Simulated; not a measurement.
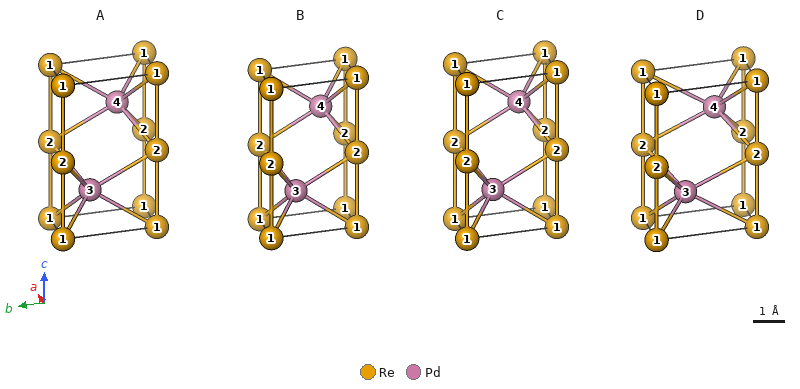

4 geometries from one relaxation of a crystal of RePd (built on the nickel arsenide_194 type) (coarse preliminary run), in shuffled order. A ball-and-stick model of the cell of the calculation, seen from a free direction.

Case: nickel arsenide type (P6_3/mmc, No. 194).

Level of theory: DFT PBE, scalar-relativistic, plane waves, PAW. Set-up: plane-wave cutoff 420 eV; k-point mesh 6 × 6 × 4; occupations gaussian; smearing width 0.1 eV; no spin polarisation; cell and atoms relaxed; force threshold 0.04 eV/Å; at most 70 steps.

Q: Order the frames from highest to lowest energy.

A: B, C, A, D. They are steps 0, 1, 2, 10, at +1305 meV per atom, +443 meV per atom, +143 meV per atom relative to the last. The atoms keep their places relative to the cell (all moves are under 0.005 Å). The drawn cell changes as follows: a = b 3.493 → 4.095 Å (+17.2 %), c 4.991 → 4.897 Å (−1.9 %); the volume changes by +34.9 %. Among the contacts that change: Re1–Pd3 2.372 → 2.663 Å, Re1–Re2 2.495 → 2.449 Å. Among the angles between lasting bonds that change: Re1–Pd3–Re1 94.9° → 100.5°, Re1–Pd3–Re2 129.7° → 127.3°. The space group stays P6_3/mmc (No. 194). Over 8 accepted moves (10 points after the start) the energy falls by 1305 meV per atom. All forces vanish by symmetry, so only the cell relaxes. Pressure: 111.36 GPa at the start and 0.01 GPa at the end. The SCF was repeated twice at an unchanged geometry on a basis and grid sized afresh for the cell, which shifted the energy by 29.1 meV per atom at most. The run took 28 s on 1 thread of Arm Neoverse V2 (shared host), peak memory 0.36 GiB.
